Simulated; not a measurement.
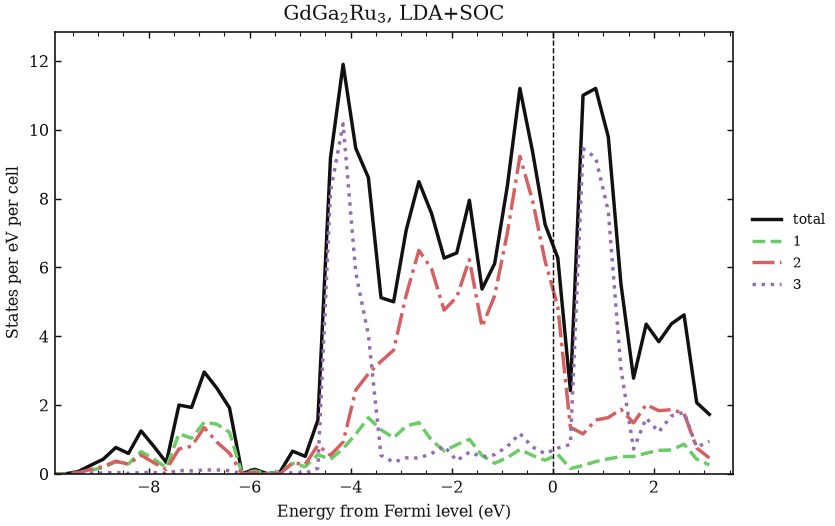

Density of states. Energies are counted from the Fermi level. The partial curves are projected on Löwdin-orthogonalised atomic shells.

System: GdGa₂Ru₃, space group P6/mmm, 6 atoms in the cell, a structure borrowed from another compound.

Method: DFT with LDA, PAW plane waves, spin-orbit coupling, 4×4×7 k mesh, 420 eV cutoff, Gaussian smearing of 0.068 eV.

> Assign each number in the legend. The candidates: Ga, Gd, Ru.

1 is Ga; 2 is Ru; 3 is Gd.

> Metal or insulator, and how many states lie at the Fermi level?

It is a metal. The density of states at the Fermi level isn't well fixed here: it changes fast, and within 0.3 eV it runs from 3.2 to 8.5 per eV and cell.

The run is magnetic, with a net spin moment of 6.6 μB a cell, so time reversal doesn't pair the spinor levels. The structure was built from a prototype or by substitution, so it need not be a known phase.

Time and hardware: the run behind this (6 atoms in its input) took 5.7 min of wall time on 2 threads (processor not recorded). The program was a development build.
